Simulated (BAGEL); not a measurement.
# CO2 (carbon dioxide) at HF/cc-pVTZ (density fitting with qzvpp-jkfit)

Aim: the vertical ionisation energy of CO2 (carbon dioxide) at HF/cc-pVTZ (density fitting with qzvpp-jkfit), from 2 runs. 

The calculation is run with BAGEL 1.2.2.

### Step 1. The molecule

CO2: 3 atoms, total charge 0, spin state singlet. As SMILES, `O=C=O`. The shape is that of a GFN2-xTB optimisation.

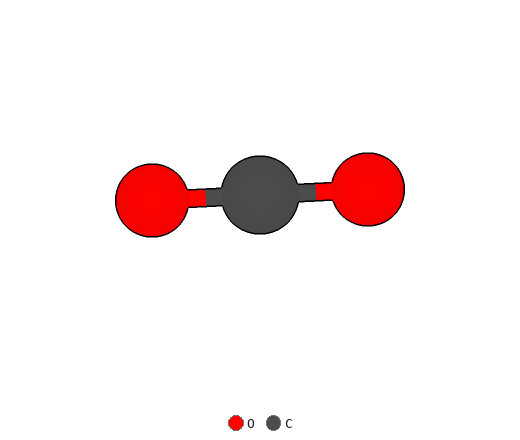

The structure, seen from a chosen angle (oxygen red, carbon dark grey).

### Step 2. The energy at HF/cc-pVTZ (density fitting with qzvpp-jkfit)

input.json

```json
{ "bagel": [

{
  "title": "molecule",
  "basis": "cc-pvtz.json",
  "df_basis": "qzvpp-jkfit",
  "angstrom": "true",
  "geometry": [
    { "atom": "O", "xyz": [       0.367370,      -1.079490,       0.087210 ] },
    { "atom": "C", "xyz": [       0.000170,       0.000090,       0.000100 ] },
    { "atom": "O", "xyz": [      -0.367540,       1.079400,      -0.087300 ] }
  ]
},

{
  "title": "hf"
},

{
  "title": "print",
  "file": "orbitals.molden",
  "orbitals": "true"
}

]}
```

The basis set cc-pVTZ is read from a file made from the Basis Set Exchange's data (not shown).

Command:

```sh
$ BAGEL_NUM_THREADS=1 BAGEL input.json > input.out
```

Standard output:

```text
* using 1 threads per process

  ===============================================================
  ===============================================================

  *** Geometry ***

  { "atom" : "O", "xyz" : [      0.694229,     -2.039940,      0.164803 ] },
  { "atom" : "C", "xyz" : [      0.000321,      0.000170,      0.000189 ] },
  { "atom" : "O", "xyz" : [     -0.694550,      2.039770,     -0.164973 ] },

  Number of auxiliary basis functions:      229

  Since a DF basis is specified, we compute 2- and 3-index integrals:
    o Being stored without compression. Storage requirement is 0.015 GB

  Number of basis functions:       90
  Number of electrons      :       22

    * METHOD: MOLECULE                             0.06

  *** RHF ***

  === Nuclear Repulsion ===
    59.2289582341

      * DIIS with orbital gradients will be used.

  === RHF iteration (cc-pvtz.json) ===
      0       -187.53481999          0.02556991           0.01
      1       -187.62594055          0.01894079           0.02
      2       -187.70886881          0.00124537           0.02
      3       -187.70949610          0.00026797           0.01
      4       -187.70952618          0.00007288           0.01
      5       -187.70952968          0.00001309           0.02
      6       -187.70952979          0.00000232           0.02
      7       -187.70952979          0.00000078           0.02
      8       -187.70952979          0.00000027           0.02
      9       -187.70952979          0.00000007           0.02
     10       -187.70952979          0.00000002           0.01
     11       -187.70952979          0.00000000           0.02
    * SCF iteration converged.

    * Permanent dipole moment:
           (   -0.000314,    -0.000332,    -0.000194) a.u.

    * METHOD: HF                                   0.23

    * METHOD: PRINT                                0.01

  ===============================================================
```

Wall time 0.48 s (1 thread of Arm Neoverse V2, shared host).

### Step 3. The doublet cation, same level

job.json

```json
{ "bagel" : [

{
  "title" : "molecule",
  "basis" : "cc-pvtz.json",
  "df_basis" : "qzvpp-jkfit",
  "angstrom" : "true",
  "geometry" : [
    { "atom" : "O", "xyz" : [    0.367370,   -1.079490,    0.087210 ] },
    { "atom" : "C", "xyz" : [    0.000170,    0.000090,    0.000100 ] },
    { "atom" : "O", "xyz" : [   -0.367540,    1.079400,   -0.087300 ] }
  ]
},
{ "title" : "uhf", "charge" : 1, "nopen" : 1 },
{ "title" : "print", "file" : "orbitals.molden", "orbitals" : "true" }

]}
```

The basis set cc-pVTZ is read from a file made from the Basis Set Exchange's data (not shown).

Command:

```sh
$ BAGEL_NUM_THREADS=1 BAGEL job.json > job.out
```

Standard output:

```text
* using 1 threads per process

  ===============================================================
  ===============================================================

  *** Geometry ***

  { "atom" : "O", "xyz" : [      0.694229,     -2.039940,      0.164803 ] },
  { "atom" : "C", "xyz" : [      0.000321,      0.000170,      0.000189 ] },
  { "atom" : "O", "xyz" : [     -0.694550,      2.039770,     -0.164973 ] },

  Number of auxiliary basis functions:      229

  Since a DF basis is specified, we compute 2- and 3-index integrals:
    o Being stored without compression. Storage requirement is 0.015 GB

  Number of basis functions:       90
  Number of electrons      :       22

    * METHOD: MOLECULE                             0.06

  *** Open-shell HF ***

  === Nuclear Repulsion ===
    59.2289582341

      * DIIS with orbital gradients will be used.

  === UHF iteration (cc-pvtz.json) ===
      0       -187.08920234          0.04382904           0.02
      1       -187.19219288          0.02731379           0.03
      2       -187.22598792          0.01732495           0.03
      3       -187.24668129          0.00144557           0.03
      4       -187.25006216          0.00051090           0.03
      5       -187.25087916          0.00022636           0.03
      6       -187.25127904          0.00005955           0.03
      7       -187.25132848          0.00002285           0.03
      8       -187.25134024          0.00000964           0.03
      9       -187.25134161          0.00000414           0.03
     10       -187.25134218          0.00000172           0.03
     11       -187.25134228          0.00000067           0.03
     12       -187.25134231          0.00000024           0.03
     13       -187.25134231          0.00000009           0.03
     14       -187.25134231          0.00000006           0.03
     15       -187.25134231          0.00000003           0.03
     16       -187.25134231          0.00000002           0.03
     17       -187.25134231          0.00000001           0.03
    * SCF iteration converged.

    * S^2 (UHF) is 0.9358

    * Permanent dipole moment:
           (   -0.000347,    -0.000011,    -0.000181) a.u.

    * METHOD: UHF                                  0.59

    * METHOD: PRINT                                0.01

  ===============================================================
```

Wall time 0.85 s (1 thread of Arm Neoverse V2, shared host).

### Step 4. Results

Level: HF/cc-pVTZ (density fitting with qzvpp-jkfit).

| quantity | value |
| --- | --- |
| singlet CO2: total energy | -187.70953 Eh |
| singlet CO2: dipole moment | 0.00 D |
| singlet CO2: HOMO energy | -14.79 eV |
| singlet CO2: LUMO energy | 4.85 eV |
| singlet CO2: HOMO–LUMO gap | 19.63 eV |
| doublet cation: total energy | -187.25134 Eh |
| doublet cation: ⟨S²⟩ | 0.936 |
| vertical ionisation energy (to the doublet cation) | 12.468 eV |

**Reading.** The vertical ionisation energy comes to 12.47 eV (1203 kJ/mol). −ε(HOMO) before ionisation, 14.79 eV, is 2.32 eV above this ionisation energy. ⟨S²⟩ (doublet cation) is 0.94 where a pure doublet has 0.75: the reference is spin-contaminated.
